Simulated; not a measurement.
# Scatterers in a linear Rh chain, part 5 of 6

Aim: how strongly do single defects scatter electrons in this chain?

DFT PBEsol, plane waves, PAW; relaxation of a chain's period (the session's first sound run).

So far, conductance of the junction (G₀): step 5 (the open system, defect one Rh replaced by Mg) 1.06; step 7 (the open system, defect one atom moved sideways, not relaxed) 4.01.

### 9. Relaxing the junction, defect one Rh replaced by In

This step: DFT PBEsol, plane waves, PAW; relaxation of a junction in a chain, ends held.

System of this step: linear Rh chain, one Rh replaced by In. The cell holds 12 atoms: 11 Rh and 1 In. Its edges and angles: a = 7.500 Å, b = 7.500 Å, c = 26.539 Å, α = 90.0°, β = 90.0°, γ = 90.0°. Regions: held atoms, 7 atoms (7 Rh); free atoms, 5 atoms (4 Rh and 1 In). Vacuum lies along a and b. The structure's axis is c.

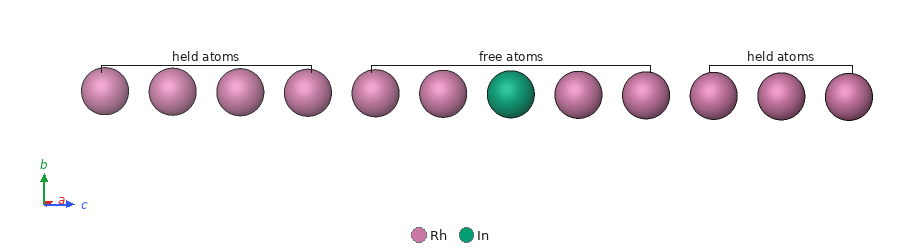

The cell of this step (rhodium pink, indium teal).

5 atoms at the defect are free to relax, while 7 stay where the perfect chain has them, so that the ends still repeat as a lead.

Contents of input.yaml:

```yaml
crystal:
  lattice:
    - [7.5, 0.0, 0.0]
    - [0.0, 7.5, 0.0]
    - [0.0, 0.0, 26.5386145564]
  atoms:
    - { symbol: Rh, position: [0.5, 0.5, 0.0], spin: 0.34 }
    - { symbol: Rh, position: [0.5, 0.5, 0.083333333], spin: 0.34 }
    - { symbol: Rh, position: [0.5, 0.5, 0.166666667], spin: 0.34 }
    - { symbol: Rh, position: [0.5, 0.5, 0.25], spin: 0.34 }
    - { symbol: Rh, position: [0.5, 0.5, 0.333333333], spin: 0.34 }
    - { symbol: Rh, position: [0.5, 0.5, 0.416666667], spin: 0.34 }
    - { symbol: In, position: [0.5, 0.5, 0.5] }
    - { symbol: Rh, position: [0.5, 0.5, 0.583333333], spin: 0.34 }
    - { symbol: Rh, position: [0.5, 0.5, 0.666666667], spin: 0.34 }
    - { symbol: Rh, position: [0.5, 0.5, 0.75], spin: 0.34 }
    - { symbol: Rh, position: [0.5, 0.5, 0.833333333], spin: 0.34 }
    - { symbol: Rh, position: [0.5, 0.5, 0.916666667], spin: 0.34 }
magnetization:
  spin_polarized: true
kpoints:
  mp_grid: { grid: [1, 1, 3] }
scf:
  occupations: { method: fermi_dirac, width: 0.05 }
hamiltonian:
  xc: pbesol
relax:
  constraints: [{ sites: [0, 1, 2, 3, 9, 10, 11] }]
  f_tol: 0.03
  max_steps: 40
```

Run with:

```
$ dft run input.yaml --threads 4 --pin off --max-ram 8192MiB --backend cpu --events-out ev --progress --plain --runs-dir out
```

Numbers of over 12 decimals in the logs are rounded to 6 here.

Log:

```text
[...]
Crystal: 12 atoms, lattice volume = 1492.797 Å³
Basis set: ecut = 420 eV, 29241 PW (Γ), exchange–correlation on 108×108×360 points (8 copies of the dense FFT grid, shifted against one another)
Bands: 123, of which v1, the nominal top of the filled ones, is band 100 counted from 1 (99 counted from 0)
Symmetry: 16 space group operations
[...]
k-points: 2 of 3
[...]
Starting moments: Σ|m| = 3.74 μB on 11 of 12 sites
[...]
SCF iter  11: F=-75208.028405 eV  HF=-75208.028407 eV  |F-HF|=1.45e-6  |Δ(HF+E_count)|=   4.62e-7  Δρ=6.05e-6 (↑3.16e-6 ↓6.05e-6)  dr2=1.65e-6  dr2_m=1.95e-7  M=3.227 μB ∫|m|=3.287 μB  ethr=1.24e-9  ⟨swp⟩=3.0  Hψ=1105  notcnv=0
SCF 1 converged in 11 iterations: F = -75208.028405 eV  dr2 = 1.65e-6
[...]
relax step   1: F+E_penalty+E_count = -75208.02840508 eV  Δ(F+E_penalty+E_count) = +0.000e0 eV  max|allowed force component| = 5.028e0 eV/Å  Δτ_max = 0.0000 Å  (11 SCF iters, dr2 threshold 2.25e-5 eV, accepted)
[...]
SCF iter   9: F=-75209.069701 eV  HF=-75209.069706 eV  |F-HF|=5.46e-6  |Δ(HF+E_count)|=   5.40e-7  Δρ=1.18e-5 (↑5.66e-6 ↓1.18e-5)  dr2=6.29e-6  dr2_m=7.13e-7  M=3.577 μB ∫|m|=3.611 μB  ethr=6.77e-9  ⟨swp⟩=1.5  Hψ=1229  notcnv=0
SCF 2 converged in 9 iterations: F = -75209.069701 eV  dr2 = 6.29e-6
relax step   2: F+E_penalty+E_count = -75209.06970090 eV  Δ(F+E_penalty+E_count) = -1.041e0 eV  max|allowed force component| = 2.032e-1 eV/Å  Δτ_max = 0.1951 Å  (9 SCF iters, dr2 threshold 1.00e-4 eV, accepted)
SCF iter   1: F=—  HF=-75209.073104 eV  |F-HF|=—  |Δ(HF+E_count)|=         —  Δρ=2.97e-4 (↑2.97e-4 ↓2.90e-4)  dr2=2.63e-3  dr2_m=4.29e-5  M=3.562 μB ∫|m|=3.597 μB  β_m=0.65  ethr=9.34e-6  ⟨swp⟩=2.0  Hψ=894  notcnv=0  defer=22
[...]
SCF iter   7: F=-75209.071077 eV  HF=-75209.071077 eV  |F-HF|=3.57e-7  |Δ(HF+E_count)|=   2.01e-9  Δρ=2.31e-6 (↑1.08e-6 ↓2.31e-6)  dr2=3.94e-7  dr2_m=2.24e-8  M=3.551 μB ∫|m|=3.586 μB  ethr=3.68e-10  ⟨swp⟩=2.0  Hψ=1282  notcnv=0
SCF 3 converged in 7 iterations: F = -75209.071077 eV  dr2 = 3.94e-7
relax step   3: F+E_penalty+E_count = -75209.07107687 eV  Δ(F+E_penalty+E_count) = -1.376e-3 eV  max|allowed force component| = 2.947e-2 eV/Å  Δτ_max = 0.0066 Å  (7 SCF iters, dr2 threshold 2.58e-6 eV, accepted)
[...]
SCF iter   5: F=-75209.071077 eV  HF=-75209.071077 eV  |F-HF|=5.70e-8  |Δ(HF+E_count)|=   1.59e-9  Δρ=6.07e-7 (↑2.36e-7 ↓6.07e-7)  dr2=5.85e-8  dr2_m=8.75e-10  M=3.551 μB ∫|m|=3.585 μB  ethr=8.50e-12  ⟨swp⟩=2.0  Hψ=1120  notcnv=0
SCF 4 converged in 5 iterations: F = -75209.071077 eV  dr2 = 5.85e-8
relax step   4: F+E_penalty+E_count = -75209.07107718 eV  Δ(F+E_penalty+E_count) = -3.104e-7 eV  max|allowed force component| = 2.958e-2 eV/Å  Δτ_max = 0.0000 Å  (5 SCF iters, accepted)
[...]
SCF converged after 5 iterations
Magnetization: 3.5509 μB (101.7755 up, 98.2245 down)
Absolute magnetization: 3.5785 μB (∫|ρ↑−ρ↓|, with the PAW one-centre terms)
[...]
Per-site moments (μB) at R_I (Å): [(0.294193, 0.912265), (0.292719, 0.912265), (0.218615, 0.912265), (0.157882, 0.863612), (0.217607, 0.863612), (0.229039, 0.877742), (0.012495, 0.995440), (0.229039, 0.877742), (0.217607, 0.863612), (0.157882, 0.863612), (0.218615, 0.912265), (0.292719, 0.912265)]
Free energy (F): -75209.071077 eV
[...]
Internal energy: -75208.789761 eV  (E = F + TS)
E sigma→0 (E₀):  -75208.930419 eV
Entropy (-TS):   -0.281316 eV (-23.443 meV/atom)
Fermi energy:    -2.163313 eV
[...]
--- Forces (eV/Å), atoms counted from 1 ---
  atom   1  Rh     0.00000000     0.00000000     0.00000000
  atom   2  Rh     0.00000000     0.00000000    -0.82070621
  atom   3  Rh     0.00000000     0.00000000     0.31202839
  atom   4  Rh     0.00000000     0.00000000    -1.43063520
  atom   5  Rh     0.00000000     0.00000000     0.02958173
  atom   6  Rh     0.00000000     0.00000000    -0.02565426
  atom   7  In     0.00000000     0.00000000     0.00000000
  atom   8  Rh     0.00000000     0.00000000     0.02565426
  atom   9  Rh     0.00000000     0.00000000    -0.02958173
  atom  10  Rh     0.00000000     0.00000000     1.43063520
  atom  11  Rh     0.00000000     0.00000000    -0.31202839
  atom  12  Rh     0.00000000     0.00000000     0.82070621
  max |Σ_I F_I| component: 1.11e-16 eV/Å
--- Relaxed structure (4 steps of the walk, 4 accepted, 0 SCFs on fresh bases) ---
  F+E_penalty+E_count = -75209.07107718 eV   max|allowed force component| = 2.958e-2 eV/Å
  atoms:
    - { symbol: Rh, position: [0.5, 0.5, 0.0] }
    - { symbol: Rh, position: [0.5, 0.5, 0.083333] }
    - { symbol: Rh, position: [0.5, 0.5, 0.166666667] }
    - { symbol: Rh, position: [0.5, 0.5, 0.250000] }
    - { symbol: Rh, position: [0.5, 0.5, 0.328889] }
    - { symbol: Rh, position: [0.5, 0.5, 0.409069] }
    - { symbol: In, position: [0.5, 0.5, 0.500000] }
    - { symbol: Rh, position: [0.5, 0.5, 0.590931] }
    - { symbol: Rh, position: [0.5, 0.5, 0.671111] }
    - { symbol: Rh, position: [0.5, 0.5, 0.750000] }
    - { symbol: Rh, position: [0.5, 0.5, 0.833333333] }
    - { symbol: Rh, position: [0.5, 0.5, 0.916666667] }
```

The job ended after 54 s (4 threads of Intel Xeon Platinum 8259CL at 2.50GHz (Skylake/Cascade Lake), shared host; peak memory 3.1 GiB).

Step by step:

| step | energy less that of the first step (eV) | largest force component (eV/Å) |
| --- | --- | --- |
| 1 | 0.0000 | 5.0280 |
| 2 | -1.0413 | 0.2032 |
| 3 | -1.0427 | 0.0295 |
| 4 | -1.0427 | 0.0296 |

Forces are held to the 16 operations that the run works with; a distortion that breaks them can't arise in this run.

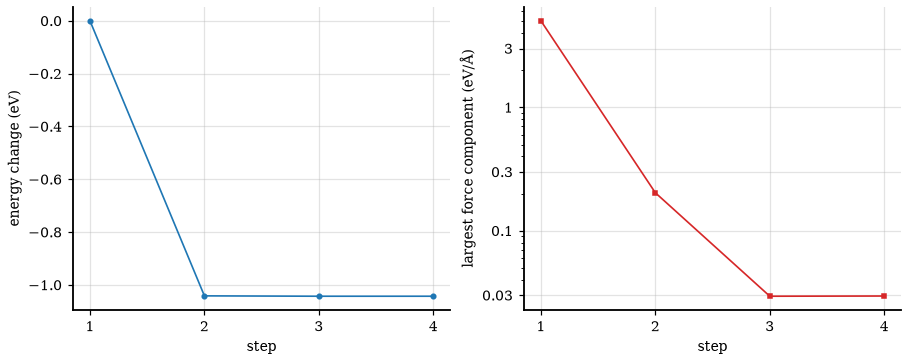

Energy and largest force along the relaxation.

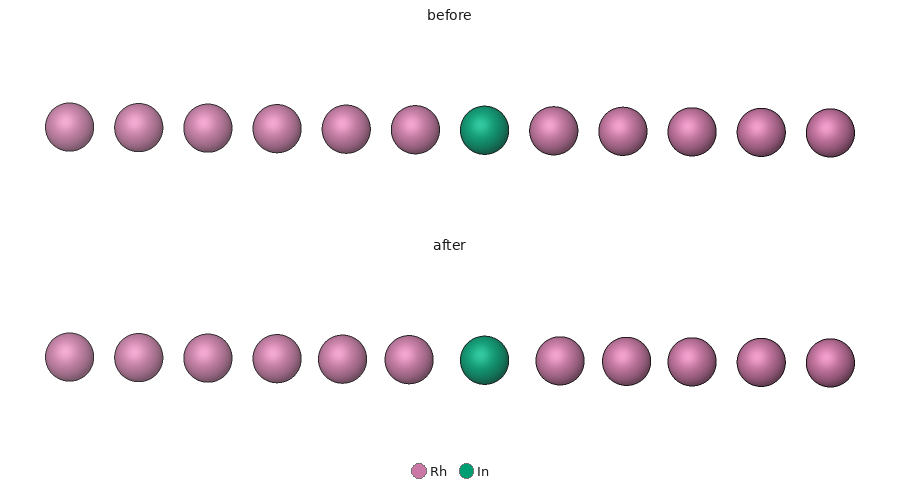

Before and after, at one scale.

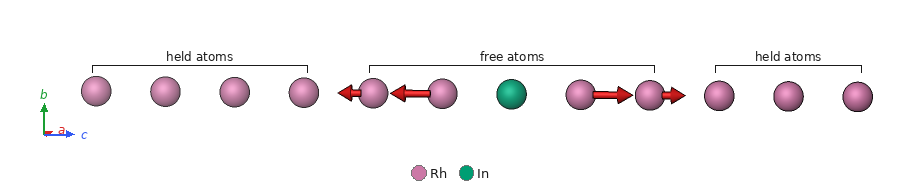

Displacements in the relaxation, exaggerated; the longest in the cell stands for 0.20 Å.

The atoms that moved most (Å):

```
atom     dx     dy      dz  length
 Rh6  0.000  0.000  -0.202   0.202
 Rh8  0.000  0.000   0.202   0.202
 Rh5  0.000  0.000  -0.118   0.118
 Rh9  0.000  0.000   0.118   0.118
```

This step gave:

```yaml
energy_at_zero_smearing: -75208.9304 eV
total_moment: 3.551 μB
absolute_moment: 3.578 μB
```

Site moment by atom:

```csv
atom,site moment (μB)
Rh1,0.294
Rh2,0.293
Rh3,0.219
Rh4,0.158
Rh5,0.218
Rh6,0.229
In7,0.012
Rh8,0.229
Rh9,0.218
Rh10,0.158
Rh11,0.219
Rh12,0.293
```

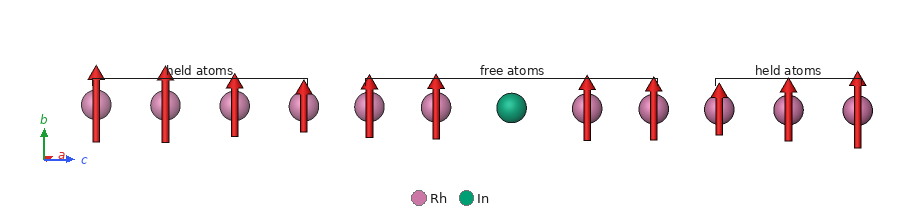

Site moment as arrows, the longest 0.294 μB. Up and down stand for the sign. Arrows give size and sign along the axis of quantisation, drawn up and down the page.

The largest force component on a free atom ends at 0.030 eV/Å, under the limit of 0.03. In ends nearest to Rh at 2.41 Å and Rh at 2.41 Å.

### 10. Transmission between the leads, defect one Rh replaced by In

This step: DFT PBEsol, plane waves, PAW; transmission of a junction in a chain.

The transmission is computed for this geometry in the same way.

Contents of input.yaml:

```yaml
crystal:
  lattice:
    - [7.5, 0.0, 0.0]
    - [0.0, 7.5, 0.0]
    - [0.0, 0.0, 26.5386145564]
  atoms:
    - { symbol: Rh, position: [0.5, 0.5, 0.0], spin: 0.34 }
    - { symbol: Rh, position: [0.5, 0.5, 0.083333333], spin: 0.34 }
    - { symbol: Rh, position: [0.5, 0.5, 0.166666667], spin: 0.34 }
    - { symbol: Rh, position: [0.5, 0.5, 0.25], spin: 0.34 }
    - { symbol: Rh, position: [0.5, 0.5, 0.3288890315], spin: 0.31 }
    - { symbol: Rh, position: [0.5, 0.5, 0.4090687635], spin: 0.32 }
    - { symbol: In, position: [0.5, 0.5, 0.5] }
    - { symbol: Rh, position: [0.5, 0.5, 0.5909312365], spin: 0.32 }
    - { symbol: Rh, position: [0.5, 0.5, 0.6711109685], spin: 0.31 }
    - { symbol: Rh, position: [0.5, 0.5, 0.75], spin: 0.34 }
    - { symbol: Rh, position: [0.5, 0.5, 0.833333333], spin: 0.34 }
    - { symbol: Rh, position: [0.5, 0.5, 0.916666667], spin: 0.34 }
magnetization:
  spin_polarized: true
kpoints:
  mp_grid: { grid: [1, 1, 5] }
scf:
  occupations: { method: fermi_dirac, width: 0.05 }
hamiltonian:
  xc: pbesol
output:
  transmission:
    e_range: [-2, 2]
    de: 0.035
    kmesh: [1, 1]
    reduced_basis: true
    leads: [[11, 0]]
  dos: { projected: true, e_range: [-4, 3] }
  write_potential: true
  write_density: true
  volumetric_format: npy
```

Log:

```text
[...]
Crystal: 12 atoms, lattice volume = 1492.797 Å³
Basis set: ecut = 420 eV, 29241 PW (Γ)
Bands: 123, of which v1, the nominal top of the filled ones, is band 100 counted from 1 (99 counted from 0)
Symmetry: 16 space group operations
[...]
k-points: 3 of 5
[...]
Starting moments: Σ|m| = 3.64 μB on 11 of 12 sites
[...]
SCF iter  14: F=-75209.071652 eV  HF=-75209.071652 eV  |F-HF|=1.10e-8  |Δ(HF+E_count)|=   2.59e-9  Δρ=3.71e-7 (↑1.82e-7 ↓3.71e-7)  dr2=1.25e-8  dr2_m=3.27e-10  M=2.959 μB ∫|m|=3.004 μB  ethr=5.00e-11  ⟨swp⟩=9.8  Hψ=2091  notcnv=0
SCF 1 converged in 14 iterations: F = -75209.071652 eV  dr2 = 1.25e-8
[...]
transmission: 66 of 396 steps passed
transmission: 99 of 396 steps passed
[...]
transmission: 396 of 396 steps passed
[...]
SCF converged after 14 iterations
Magnetization: 2.9593 μB (101.4796 up, 98.5204 down)
Absolute magnetization: 2.9953 μB (∫|ρ↑−ρ↓|, with the PAW one-centre terms)
[...]
Per-site moments (μB) at R_I (Å): [(0.242902, 0.912265), (0.260957, 0.912265), (0.208627, 0.912265), (0.134533, 0.863612), (0.171661, 0.863612), (0.187231, 0.877742), (0.00743319, 0.995440), (0.187231, 0.877742), (0.171661, 0.863612), (0.134533, 0.863612), (0.208627, 0.912265), (0.260957, 0.912265)]
Free energy (F): -75209.071652 eV
[...]
Internal energy: -75208.778222 eV  (E = F + TS)
E sigma→0 (E₀):  -75208.924937 eV
Entropy (-TS):   -0.293431 eV (-24.453 meV/atom)
Fermi energy:    -2.157918 eV
[...]
--- Band table (eV; the first three rows and the last of 6) ---
  k-point 0 ↑: bands = [... 96 lower, -2.3996, -2.3990, -2.3601, -2.3597, -2.0314, -2.0314, -1.9217, -1.8954, ... 19 higher]
  k-point 1 ↑: bands = [... 96 lower, -2.3996, -2.3993, -2.3600, -2.3595, -2.1305, -2.1305, -2.1139, -1.7528, ... 19 higher]
  k-point 2 ↑: bands = [... 96 lower, -2.4001, -2.3999, -2.3599, -2.3593, -2.2870, -2.2715, -2.2715, -1.7358, ... 19 higher]
  k-point 2 ↓: bands = [... 96 lower, -2.2098, -2.2066, -2.1390, -2.1386, -2.1370, -2.1239, -2.1239, -1.5973, ... 19 higher]
--- Transmission ---
  basis      : 497 plane waves across, 33 finite elements along
  points     : 1, standing for a mesh of 1 x 1
[...]
filled         : 71.3 meV over the level at which it is neutral
    channels       : 4.000000e0 up, 4.000000e0 down
[...]
junction   : crystal 0 to crystal 0, 0.41 to 24.73 Å
    transmission   : 1.631629e0 up, 1.595732e0 down
[...]
conductance    : 2.2250e14 S/m² at 300 K (2.2264e14 on every other energy)
[...]
resistance     : 2.7674e-3 Ω µm² beyond half of each lead's own
```

Elapsed: 99 s, on 4 threads; peak memory 3.6 GiB; 6 min of CPU time.

Numbers from this step:

```yaml
energy_at_zero_smearing: -75208.9249 eV
total_moment: 2.959 μB
absolute_moment: 2.995 μB
transmission_at_the_energy_nearest_the_fermi_level_spin_up: 1.632
transmission_at_the_energy_nearest_the_fermi_level_spin_down: 1.596
channels_at_the_energy_nearest_the_fermi_level_spin_down: 4
step_of_the_lead_s_hamiltonian: 85.7 meV
conductance_of_the_junction: 1.615 G₀
```

Table of transmission by energy, zero at the Fermi level:

| energy (eV) | spin up | spin down |
| --- | --- | --- |
| -2.0000 | 0.902 | 0.891 |
| -1.7550 | 0.949 | 0.955 |
| -1.5100 | 1.02 | 1.02 |
| -1.2650 | 1.20 | 1.17 |
| -0.9850 | 1.11 | 1.11 |
| -0.7400 | 1.21 | 1.01 |
| -0.4950 | 1.39 | 1.25 |
| -0.2500 | 1.54 | 1.45 |
| -0.0050 | 1.63 | 1.60 |
| 0.2400 | 1.67 | 1.74 |
| 0.4850 | 1.71 | 1.85 |
| 0.7650 | 1.87 | 1.97 |
| 1.0100 | 2.18 | 2.09 |
| 1.2200 | 2.42 | 2.14 |
| 1.2550 | 2.36 | 2.22 |
| 1.5000 | 0.793 | 1.20 |
| 1.7450 | 0.753 | 0.771 |

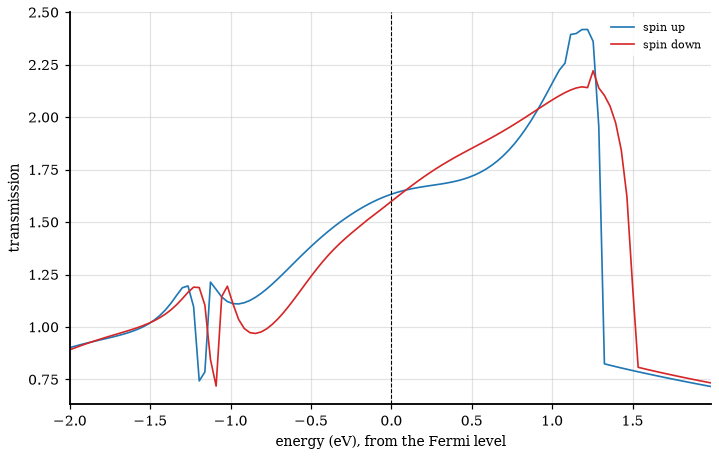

Transmission, plotted against energy.

Table of open channels of the lead by energy, zero at the Fermi level:

```csv
energy (eV),spin up,spin down
-2.0000,3,3
-1.7550,3,3
-1.5100,5,3
-1.2650,5,5
-0.9850,6,6
-0.7400,6,6
-0.4950,6,6
-0.2500,4,6
-0.0050,4,4
0.2400,4,4
0.4850,4,4
0.7650,4,4
1.0100,4,4
1.2550,3,3
1.5000,1,3
1.7450,1,1
```

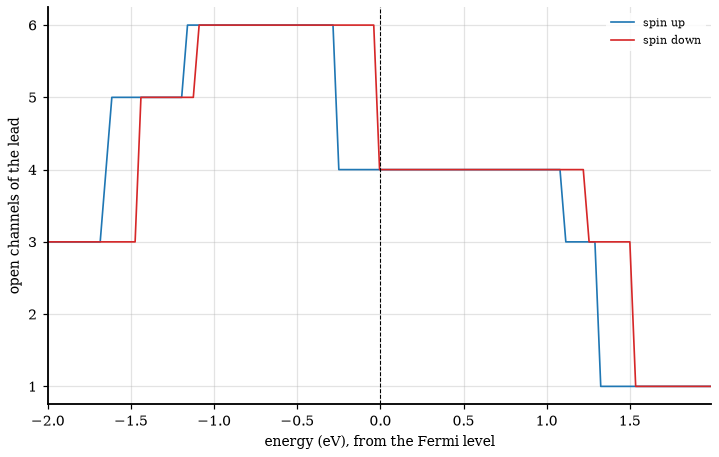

Open channels of the lead, plotted against energy.

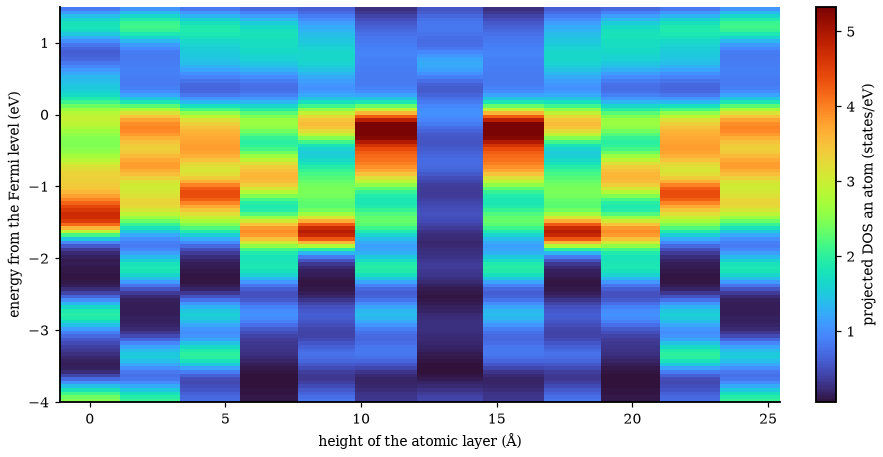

Projected DOS an atom over height of the atomic layer and energy from the Fermi level. Layers: Rh Rh Rh Rh Rh Rh In Rh Rh Rh Rh Rh (hydrogen named only where alone); broadened by a Gaussian of 0.15 eV, since few k-points sample the long cell.

Site moment by atom:

```
atom  site moment (μB)
 Rh1             0.243
 Rh2             0.261
 Rh3             0.209
 Rh4             0.135
 Rh5             0.172
 Rh6             0.187
 In7             0.007
 Rh8             0.187
 Rh9             0.172
Rh10             0.135
Rh11             0.209
Rh12             0.261
```

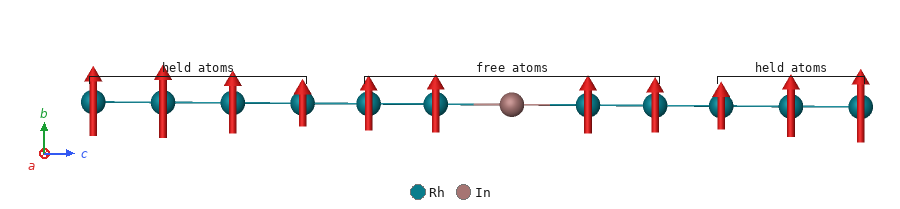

Site moment as arrows, the longest 0.261 μB. Up and down stand for the sign. Arrows give size and sign along the axis of quantisation, drawn up and down the page.

The conductance is 1.62 G₀, with 4 spin-up and 4 spin-down channels open in the lead. The lead's Hamiltonian steps by 85.7 meV, which the program calls too much for a lead.

(Continued in part 6 of 6.)

[Logs are printed without paths, hosts, clocks, repeated set-up lines and the standing remarks that a program may print on its own settings, such as how far it seeks lower states.]

[Hosts, paths, dates, database ids (printed as entryN), source tags and the programs' standing remarks are cut or masked in the printed files.]
